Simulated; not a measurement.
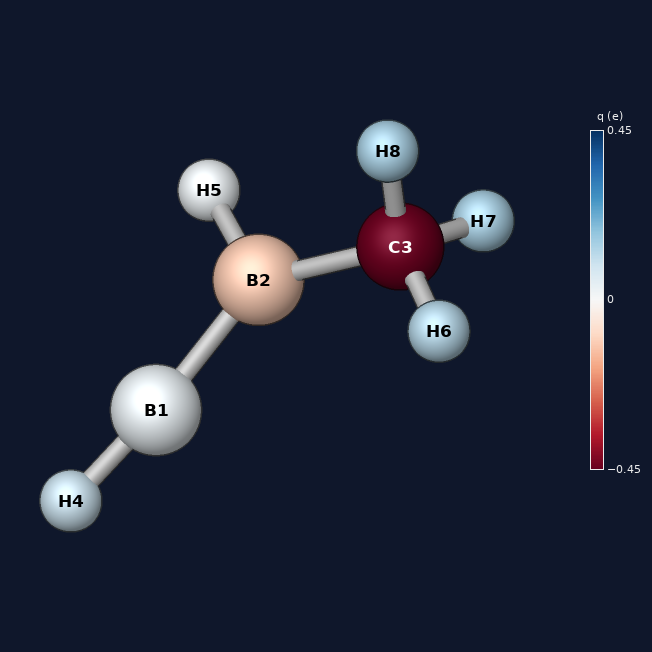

Atoms are coloured by their Mulliken charges. Charge 0, doublet. The computed structure is the end point of a PBE0-D4/def2-TZVP optimisation. No frequency run is at hand to confirm it as a minimum. Level of theory: UKS PBE0-D4/def2-TZVP.

Question: Which atom carries the highest charge (most positive or least negative)?

Answer: H7, H8 (0.14 e).

Question: And the lowest?

Answer: C3 (−0.44 e).

List the Mulliken charges.

```tsv
atom	value (e)
B1	0.03
B2	−0.12
C3	−0.44
H4	0.10
H5	0.02
H6	0.13
H7	0.14
H8	0.14
```

Mulliken values depend strongly on the basis set and can even reverse the polarity of a bond.

Run time: the PBE0-D4/def2-TZVP relaxation behind this (8 atoms in its input) took 37 s of wall time on 2 threads of Intel Xeon Platinum 8488C. The host was shared, so the time is rough. The program was a development build.
